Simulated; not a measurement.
# Alloy of InAs and AlAs (52 of 64 In sites exchanged), 128 atoms

Wanted: the relaxed alloy cell and its gap (PBEsol, HSE06 and r²SCAN).

All numbers are computed with an electronic-structure code (PAW, plane waves).

### Step 1. The system as built

128 atoms (12 In, 52 Al, 64 As); a = 16.271 Å, b = 16.271 Å, c = 16.271 Å, α = 60.00°, β = 60.00°, γ = 60.00°. All atoms were shaken off their sites by about 0.02 Å along each axis.

Plan of the steps: (2) PBEsol cell relaxation at the single k point (½, ½, ½), on 1 × NVIDIA GB200 with 8 threads of Arm Neoverse-V2; (3) HSE06 single point at the Γ point alone, on 1 × NVIDIA GB200 with 8 threads of Arm Neoverse-V2; (4) r²SCAN single point at the Γ point alone, on 1 × NVIDIA GB200 with 8 threads of Arm Neoverse-V2.

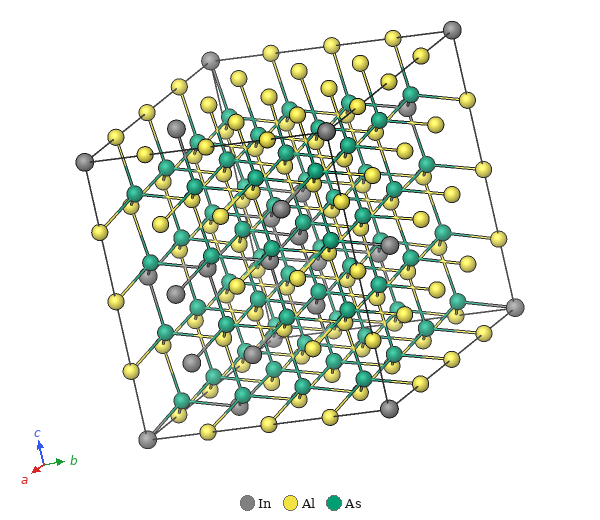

The starting cell, seen slightly off an axis (indium grey, aluminium yellow, arsenic teal). Atoms on faces are repeated.

### Step 2. Relaxing cell and atoms with PBEsol

Contents of in.yaml:

```yaml
crystal:
  lattice:
    - [0.000000, 11.505228, 11.505228]
    - [11.505228, 0.000000, 11.505228]
    - [11.505228, 11.505228, 0.000000]
  atoms:
    - { symbol: In, position: [0.998528, 0.000513, 0.001267] }
    - { symbol: In, position: [0.501663, 0.497069, 0.499067] }
    - { symbol: In, position: [0.748761, 0.250113, 0.002546] }
    - { symbol: In, position: [0.998409, 0.500588, 0.252203] }
    - { symbol: In, position: [0.248975, 0.249783, 0.498839] }
    - { symbol: In, position: [0.500264, 0.501992, 0.248288] }
    - { symbol: In, position: [0.751323, 0.249024, 0.501792] }
    - { symbol: In, position: [0.002576, 0.249116, 0.499052] }
    - { symbol: In, position: [0.000486, 0.249192, 0.250921] }
    - { symbol: In, position: [0.748540, 0.001845, 0.499210] }
    - { symbol: In, position: [0.748607, 0.504724, 0.499087] }
    - { symbol: In, position: [0.001402, 0.749930, 0.750465] }
    - { symbol: Al, position: [0.503090, 0.999965, 0.999336] }
    - { symbol: Al, position: [0.998697, 0.501754, 0.000605] }
    - { symbol: Al, position: [0.999618, 0.999830, 0.499293] }
    - { symbol: Al, position: [0.249655, 0.250360, 0.250513] }
    - { symbol: Al, position: [0.498164, 0.501858, 0.998260] }
    - { symbol: Al, position: [0.497761, 0.001187, 0.501595] }
    - { symbol: Al, position: [0.749526, 0.249676, 0.248428] }
    - { symbol: Al, position: [0.000042, 0.500204, 0.499997] }
    - { symbol: Al, position: [0.249860, 0.750961, 0.250285] }
    - { symbol: Al, position: [0.248918, 0.250120, 0.749802] }
    - { symbol: Al, position: [0.748941, 0.750517, 0.249425] }
    - { symbol: Al, position: [0.752516, 0.249846, 0.749403] }
    - { symbol: Al, position: [0.249457, 0.748330, 0.752684] }
    - { symbol: Al, position: [0.749893, 0.751612, 0.749498] }
    - { symbol: Al, position: [0.002087, 0.998677, 0.249509] }
    - { symbol: Al, position: [0.249687, 0.248098, 0.001782] }
    - { symbol: Al, position: [0.500620, 0.002607, 0.248764] }
    - { symbol: Al, position: [0.250205, 0.751000, 0.001376] }
    - { symbol: Al, position: [0.001724, 0.998862, 0.750004] }
    - { symbol: Al, position: [0.751060, 0.750383, 0.998246] }
    - { symbol: Al, position: [0.501001, 0.000075, 0.749411] }
    - { symbol: Al, position: [0.000378, 0.498736, 0.752147] }
    - { symbol: Al, position: [0.251134, 0.747433, 0.502564] }
    - { symbol: Al, position: [0.499540, 0.502086, 0.749426] }
    - { symbol: Al, position: [0.748993, 0.748519, 0.501143] }
    - { symbol: Al, position: [0.998807, 0.250074, 0.001264] }
    - { symbol: Al, position: [0.251651, 0.001229, 0.250591] }
    - { symbol: Al, position: [0.499141, 0.252597, 0.997517] }
    - { symbol: Al, position: [0.750145, 0.999201, 0.250617] }
    - { symbol: Al, position: [0.997320, 0.754013, 0.998259] }
    - { symbol: Al, position: [0.250555, 0.500656, 0.250489] }
    - { symbol: Al, position: [0.499286, 0.751336, 0.002104] }
    - { symbol: Al, position: [0.249820, 0.997919, 0.751991] }
    - { symbol: Al, position: [0.502805, 0.249968, 0.497196] }
    - { symbol: Al, position: [0.746918, 0.498761, 0.253661] }
    - { symbol: Al, position: [0.750745, 0.997534, 0.752570] }
    - { symbol: Al, position: [0.999205, 0.750765, 0.500319] }
    - { symbol: Al, position: [0.251603, 0.501144, 0.747307] }
    - { symbol: Al, position: [0.499018, 0.751086, 0.499133] }
    - { symbol: Al, position: [0.749929, 0.498339, 0.750241] }
    - { symbol: Al, position: [0.248598, 0.000801, 0.999314] }
    - { symbol: Al, position: [0.750814, 0.000365, 0.001101] }
    - { symbol: Al, position: [0.251267, 0.498065, 0.000987] }
    - { symbol: Al, position: [0.248943, 0.999040, 0.500468] }
    - { symbol: Al, position: [0.501054, 0.250732, 0.248321] }
    - { symbol: Al, position: [0.750577, 0.497055, 0.000141] }
    - { symbol: Al, position: [0.002560, 0.750335, 0.247802] }
    - { symbol: Al, position: [0.998999, 0.249053, 0.750112] }
    - { symbol: Al, position: [0.247489, 0.500563, 0.500200] }
    - { symbol: Al, position: [0.499608, 0.753317, 0.247797] }
    - { symbol: Al, position: [0.500477, 0.250512, 0.750354] }
    - { symbol: Al, position: [0.501719, 0.750146, 0.749146] }
    - { symbol: As, position: [0.062600, 0.060381, 0.064145] }
    - { symbol: As, position: [0.563117, 0.063183, 0.062230] }
    - { symbol: As, position: [0.060468, 0.563766, 0.064264] }
    - { symbol: As, position: [0.060482, 0.062842, 0.563663] }
    - { symbol: As, position: [0.314230, 0.310440, 0.314226] }
    - { symbol: As, position: [0.564932, 0.562063, 0.063558] }
    - { symbol: As, position: [0.562759, 0.060755, 0.562787] }
    - { symbol: As, position: [0.812076, 0.311046, 0.314615] }
    - { symbol: As, position: [0.063047, 0.563543, 0.560529] }
    - { symbol: As, position: [0.310486, 0.813108, 0.314711] }
    - { symbol: As, position: [0.310914, 0.313021, 0.813040] }
    - { symbol: As, position: [0.562336, 0.563604, 0.562691] }
    - { symbol: As, position: [0.812920, 0.812886, 0.311335] }
    - { symbol: As, position: [0.814467, 0.311462, 0.811307] }
    - { symbol: As, position: [0.313050, 0.813302, 0.812086] }
    - { symbol: As, position: [0.813037, 0.810017, 0.811809] }
    - { symbol: As, position: [0.064378, 0.064577, 0.311365] }
    - { symbol: As, position: [0.313356, 0.312224, 0.064220] }
    - { symbol: As, position: [0.562978, 0.062022, 0.312117] }
    - { symbol: As, position: [0.814844, 0.314065, 0.059589] }
    - { symbol: As, position: [0.062418, 0.559808, 0.314537] }
    - { symbol: As, position: [0.313410, 0.812432, 0.062451] }
    - { symbol: As, position: [0.061571, 0.063109, 0.815294] }
    - { symbol: As, position: [0.313783, 0.315017, 0.561266] }
    - { symbol: As, position: [0.562735, 0.562770, 0.313499] }
    - { symbol: As, position: [0.810780, 0.813508, 0.061902] }
    - { symbol: As, position: [0.561244, 0.062267, 0.814432] }
    - { symbol: As, position: [0.812111, 0.313318, 0.561341] }
    - { symbol: As, position: [0.065030, 0.560494, 0.811553] }
    - { symbol: As, position: [0.314522, 0.810920, 0.563788] }
    - { symbol: As, position: [0.563061, 0.558176, 0.814025] }
    - { symbol: As, position: [0.814538, 0.809241, 0.562631] }
    - { symbol: As, position: [0.065342, 0.314491, 0.060672] }
    - { symbol: As, position: [0.312966, 0.063921, 0.311967] }
    - { symbol: As, position: [0.563522, 0.312566, 0.061610] }
    - { symbol: As, position: [0.814448, 0.060030, 0.313660] }
    - { symbol: As, position: [0.058816, 0.811455, 0.065796] }
    - { symbol: As, position: [0.060794, 0.314431, 0.559045] }
    - { symbol: As, position: [0.311106, 0.563524, 0.314087] }
    - { symbol: As, position: [0.564560, 0.810086, 0.060528] }
    - { symbol: As, position: [0.309661, 0.061805, 0.814512] }
    - { symbol: As, position: [0.561497, 0.313098, 0.565408] }
    - { symbol: As, position: [0.812347, 0.561327, 0.313242] }
    - { symbol: As, position: [0.813272, 0.062361, 0.812697] }
    - { symbol: As, position: [0.063754, 0.814867, 0.561315] }
    - { symbol: As, position: [0.312613, 0.562697, 0.811723] }
    - { symbol: As, position: [0.564828, 0.811141, 0.560357] }
    - { symbol: As, position: [0.811372, 0.561923, 0.814146] }
    - { symbol: As, position: [0.310891, 0.063569, 0.062136] }
    - { symbol: As, position: [0.810289, 0.061066, 0.066410] }
    - { symbol: As, position: [0.059772, 0.310265, 0.315108] }
    - { symbol: As, position: [0.311839, 0.561330, 0.063291] }
    - { symbol: As, position: [0.313404, 0.059965, 0.562526] }
    - { symbol: As, position: [0.561096, 0.311766, 0.314216] }
    - { symbol: As, position: [0.812304, 0.561215, 0.062701] }
    - { symbol: As, position: [0.812880, 0.062777, 0.564595] }
    - { symbol: As, position: [0.059298, 0.814549, 0.313422] }
    - { symbol: As, position: [0.061583, 0.312223, 0.813606] }
    - { symbol: As, position: [0.313677, 0.561538, 0.561848] }
    - { symbol: As, position: [0.562790, 0.811087, 0.311114] }
    - { symbol: As, position: [0.558588, 0.312278, 0.815261] }
    - { symbol: As, position: [0.813025, 0.563390, 0.559950] }
    - { symbol: As, position: [0.062231, 0.813084, 0.812690] }
    - { symbol: As, position: [0.562511, 0.814348, 0.812055] }
kpoints:
  mp_grid: { grid: [1, 1, 1], shift: [0.5, 0.5, 0.5] }
hamiltonian:
  xc: pbesol
scf:
  occupations: { method: fermi_dirac, width: 0.01 }
relax:
  f_tol: 0.03
  max_steps: 80
  escape_saddle: false
  adjacent_minimum: "off"
  cell: { fix: [shape] }
output:
  forces: true
  eigenvalues: true
  populations: true
```

Started as:

```
$ dft run in.yaml --threads 8 --pin off --max-ram 118750MiB --runs-dir r --events-out ev --progress --plain --backend cuda --devices 0, --max-vram 170GiB
```

The program printed:

```text
Pseudopotentials: kind: paw
Functional definition: PBEsol
  exchange = pbesol_x
  correlation = pbesol_c
Crystal: 128 atoms, lattice volume = 3045.900 Å³
Basis set: ecut = 420 eV, 59535 PW (Γ), exchange–correlation on 240×240×240 points (8 copies of the dense FFT grid, shifted against one another)
Bands: 764, of which v1, the nominal top of the filled ones, is band 636 counted from 1 (635 counted from 0)
Symmetry: 1 space group operations
Space group: P1 (ITA 1), of the structure as read, at distance tolerance 1.4e-4 Å
k-points: 1
Non-local potential: In, projectors of the file, l = 0: 2, l = 1: 2, l = 2: 2, l = 3: 2
Non-local potential: Al, projectors of the file, l = 0: 2, l = 1: 2, l = 2: 1
Non-local potential: As, projectors of the file, l = 0: 2, l = 1: 2, l = 2: 3, l = 3: 1
PAW form: soft (Blöchl's): semilocal exchange-correlation on the pseudo side does not see the compensation charge
PAW frozen core: In, regenerated for the run's functional, and the local potential with it (the file was generated under x = pbe(κ = 0.804, μ = 0.2195149727645171), c = pbe(β = 0.06672455060314922))
PAW frozen core: Al, regenerated for the run's functional, and the local potential with it (the file was generated under x = pbe(κ = 0.804, μ = 0.2195149727645171), c = pbe(β = 0.06672455060314922))
PAW frozen core: As, regenerated for the run's functional, and the local potential with it (the file was generated under x = pbe(κ = 0.804, μ = 0.2195149727645171), c = pbe(β = 0.06672455060314922))
PAW one-centre angular grid: In, 590 points (default); XC on 64 Gauss nodes
PAW one-centre angular grid: Al, 110 points (default); XC on 64 Gauss nodes
PAW one-centre angular grid: As, 590 points (default); XC on 64 Gauss nodes
Initial density: superposition of atomic densities (neutral atoms: chi_scale 0, normalization atom), corrected by the library's trained network
Initial wavefunctions: pseudopotential atomic-orbital guess
Functional: x = pbesol(κ = 0.804, μ = 0.12345679012345678), c = pbesol(β = 0.046)
SCF iter   1: F=—  HF=-401659.811157 eV  |F-HF|=—  |Δ(HF+E_count)|=         —  Δρ=3.55e-3  dr2=6.07e-1  ethr=1.77e-3  ⟨swp⟩=6.0  Hψ=2935  notcnv=0  defer=29
preconditioner: auto → Resta (q_TF=auto, 2.359 Å⁻¹)  ε∞=3.9  [insulator: Δε(μ)=1.814 eV  Ē_g=10.004 eV  σ=0.010 eV  W_gap=1.00  n_scr=644 (ndim 8)  ℏωp=16.9 eV  f_vac=0.018  D(μ)=0.00/eV (n_scr^D=0)  ε∞_Penn≈3.9]
SCF iter   2: F=—  HF=-401659.655503 eV  |F-HF|=—  |Δ(HF+E_count)|=   1.56e-1  Δρ=1.90e-3  dr2=1.71e-1  ethr=4.77e-5  ⟨swp⟩=3.0  Hψ=1500  notcnv=0  defer=120
[... 4 lines of SCF cycles left out ...]
SCF iter   7: F=—  HF=-401659.631860 eV  |F-HF|=—  |Δ(HF+E_count)|=   4.75e-6  Δρ=4.01e-6  dr2=8.56e-7  ethr=6.06e-10  ⟨swp⟩=2.0  Hψ=1279  notcnv=0  defer=120
SCF iter   8: F=-401659.631860 eV  HF=-401659.631860 eV  |F-HF|=2.04e-8  |Δ(HF+E_count)|=   9.67e-8  Δρ=1.19e-6  dr2=9.09e-8  ethr=7.86e-12  ⟨swp⟩=11.0  Hψ=3832  notcnv=0
SCF 1 converged in 8 iterations: F = -401659.631860 eV  dr2 = 9.09e-8
relax step   1: F+E_penalty+E_count = -401659.63186036 eV  Δ(F+E_penalty+E_count) = +0.000e0 eV  max|allowed force component| = 1.965e0 eV/Å  Δτ_max = 0.0000 Å  P = +0.439 GPa  Ω = 3045.900 Å³  fix = [alpha, beta, gamma, b/a, c/a]  reactions: b/a -0.205, c/a +0.198 GPa; alpha +0.455, beta +0.577, gamma +0.325 GPa/rad  (8 SCF iters, dr2 threshold 1.00e-7 eV, accepted)
[... 14 lines left out ...]
relax step   2: F+E_penalty+E_count = -401663.91475443 eV  Δ(F+E_penalty+E_count) = -4.283e0 eV  max|allowed force component| = 1.881e-1 eV/Å  Δτ_max = 0.1995 Å  P = -0.455 GPa  Ω = 3058.200 Å³  energy of the carried Pulay correction = -2.163e-3 eV  fix = [alpha, beta, gamma, b/a, c/a]  reactions: b/a -0.029, c/a +0.020 GPa; alpha +0.483, beta +0.509, gamma +0.466 GPa/rad  (7 SCF iters, dr2 thresh [...]
[... 10 lines left out ...]
relax step   4: F+E_penalty+E_count = -401664.01529408 eV  Δ(F+E_penalty+E_count) = -1.085e-3 eV  max|allowed force component| = 8.028e-2 eV/Å  Δτ_max = 0.0489 Å  P = -0.006 GPa  Ω = 3038.404 Å³  energy of the carried Pulay correction = +1.323e-3 eV  fix = [alpha, beta, gamma, b/a, c/a]  reactions: b/a -0.001, c/a +0.003 GPa; alpha +0.507, beta +0.508, gamma +0.498 GPa/rad  (6 SCF iters, dr2 thres [...]
[... 18 lines left out ...]
relax step   6: F+E_penalty+E_count = -401664.01968043 eV  Δ(F+E_penalty+E_count) = +7.708e-4 eV  max|allowed force component| = 5.051e-3 eV/Å  Δτ_max = 0.0000 Å  P = -0.004 GPa  Ω = 3038.264 Å³  fix = [alpha, beta, gamma, b/a, c/a]  reactions: b/a -0.001, c/a +0.003 GPa; alpha +0.503, beta +0.502, gamma +0.494 GPa/rad  stress off target by 3.82e-3 GPa on what of the cell is left free  SCF on the [...]
SCF converged after 4 iterations
Free energy (F): -401664.019680 eV
Harris-Foulkes:  -401664.019680 eV  (|F-HF|=5.82e-11)
Internal energy: -401664.019680 eV  (E = F + TS)
E sigma→0 (E₀):  -401664.019680 eV
Fermi energy:    7.338717 eV
--- Per-component energies (eV) ---
  E_band       = -17873.930884
  E_kinetic    = 10741.316348
  E_local      = -153728.446111  (includes V_loc(G=0)·N_el)
  E_nonlocal   = -37796.223549
  E_hartree    = 79888.179468
  E_xc         = -9634.440166
  E_vxc        = -7775.504098  (∫ρ·V_xc dr)
  E_paw        = -187442.058550  (= ΣΔE_a)
  E_vpaw       = 10908.565183  (= ΣTr[D̂ρ^β])
  E_aug_tail   = 0.000685  (compensation charges beyond the density's cutoff)
  E_ewald      = -103758.025301
  E_core_change = 65.677495  (= ΣΔE_core)
  E_smearing   = -0.000000  (= −TS)
  E_closure    = 0.000000  (closes the sum)
  Σ components = -401664.019680   (vs F -401664.019680, Δ=0.00e0)
--- Forces (eV/Å), atoms counted from 1 ---
  atom   1  In     0.00063486     0.00062998    -0.00070722
  atom   2  In     0.00152325    -0.00088934     0.00199950
[... 5 atoms left out ...]
  atom   8  In    -0.00221189     0.00299399    -0.00262577
[... 11 atoms left out ...]
  atom  20  Al    -0.00116886    -0.00396084    -0.00207417
[... 51 atoms left out ...]
  atom  72  As    -0.00336658    -0.00306746    -0.00287396
[... 3 atoms left out ...]
  atom  76  As    -0.00285096     0.00276899    -0.00022477
[... 15 atoms left out ...]
  atom  92  As     0.00429109     0.00275041    -0.00314808
[... 14 atoms left out ...]
  atom 107  As     0.00284539    -0.00432230     0.00393789
[... 7 atoms left out ...]
  atom 115  As    -0.00505131     0.00331248     0.00316858
[... 4 atoms left out ...]
  atom 120  As     0.00318285    -0.00307803     0.00039376
[... 8 atoms left out ...]
  max |Σ_I F_I| component: 1.78e-6 eV/Å
--- Stress (GPa, compression-positive) ---
       -0.006028      -0.573612      -0.578046
       -0.573612      -0.005083      -0.578923
       -0.578046      -0.578923      -0.000344
  P = ⅓ Tr σ = -0.0038 GPa (-0.038 kbar)
--- Band table (eV) ---
[... 1 line left out ...]
--- Relaxed structure (5 steps of the walk, 5 accepted, 1 SCFs on fresh bases) ---
  F+E_penalty+E_count = -401664.01968043 eV   max|allowed force component| = 5.051e-3 eV/Å   (the final SCF, on the basis selected at the relaxed cell)
  cell:  # Å, volume = 3038.2638 Å³
    - [-8.804303619830917e-19, 11.495604866536333, 11.495604866536333]
    - [11.495604866536333, -3.627636172432386e-19, 11.495604866536333]
    - [11.495604866536333, 11.495604866536333, -1.2085396553722433e-18]
  atoms:
    - { symbol: In, position: [1.0021367040649922, -0.0014993846599161698, 0.0006151975114824237] }
    - { symbol: In, position: [0.49690944200650045, 0.5013731672289868, 0.5032017519231177] }
[... 126 atoms left out; the next input holds them all, rounded ...]
--- Löwdin populations: 128 sites ---
  site symbol       q [e]
     0     In     12.7242
     1     In     12.7210
[... 126 atoms left out ...]
  spilling = 0.002411 (of n_electrons = 1272.000000)
```

Wall time 9.5 s (1 × NVIDIA GB200 with 8 threads of Arm Neoverse-V2, shared host); peak host memory 2.8 GiB.

The walk (solves on a freshly chosen basis count as rows, and their energies jump a little):

```tsv
accepted step	energy change (eV)	largest force component (eV/Å)	SCF cycles	pressure (GPa)
1	0.000	1.965	8	0.44
2	-4.283	0.188	7	-0.46
3	-4.382	0.070	6	0.13
4	-4.383	0.080	6	-0.01
5	-4.389	0.005	6	0.00
6	-4.388	0.005	4	0.00
```

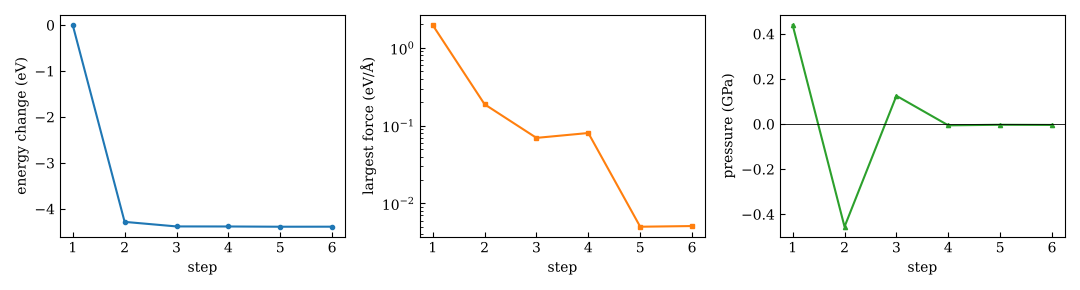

Energy, largest force component and pressure along the relaxation.

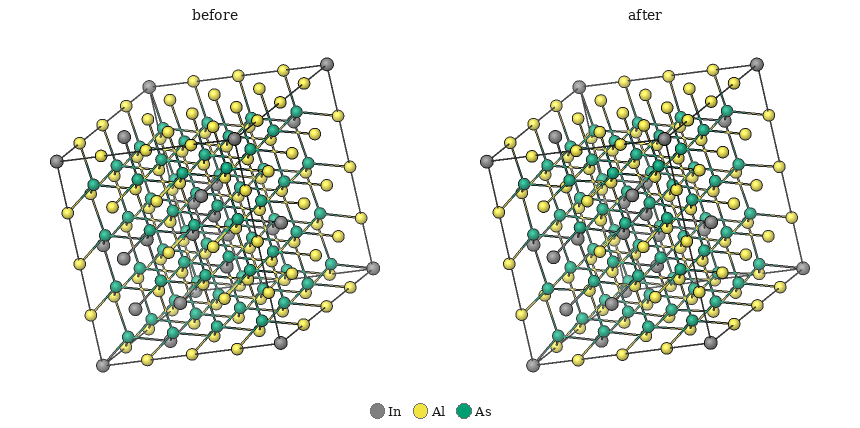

Before and after, at one scale.

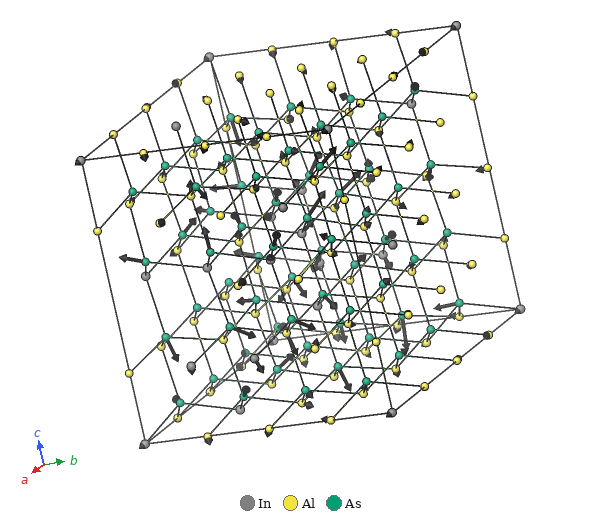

The relaxed cell; black arrows show the larger shifts of the atoms, drawn 8 times longer.

|  | before | after | change |
| --- | --- | --- | --- |
| a (Å) | 16.271 | 16.257 | -0.08 % |
| b (Å) | 16.271 | 16.257 | -0.08 % |
| c (Å) | 16.271 | 16.257 | -0.08 % |
| volume (Å³/atom) | 23.796 | 23.736 | -0.25 % |

Bond lengths by pair after relaxation (within a distance cut, which drops stretched bonds):

```tsv
pair	count	mean (Å)	spread (Å)	least	most
Al–As	208	2.464	0.015	2.423	2.490
As–In	48	2.603	0.013	2.564	2.624
```

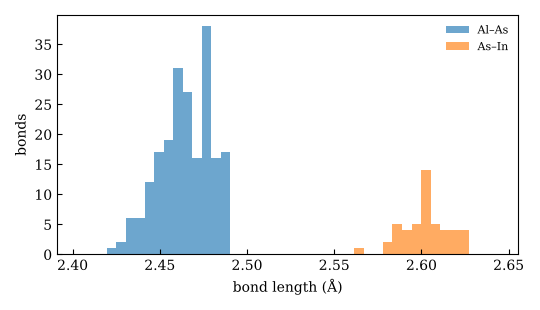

Spread of the bond lengths.

Spacing of the frontier levels at the single k point (½, ½, ½): 1.82 eV (6.428 to 8.249 eV).

(Part 1 of 2 ends here.)
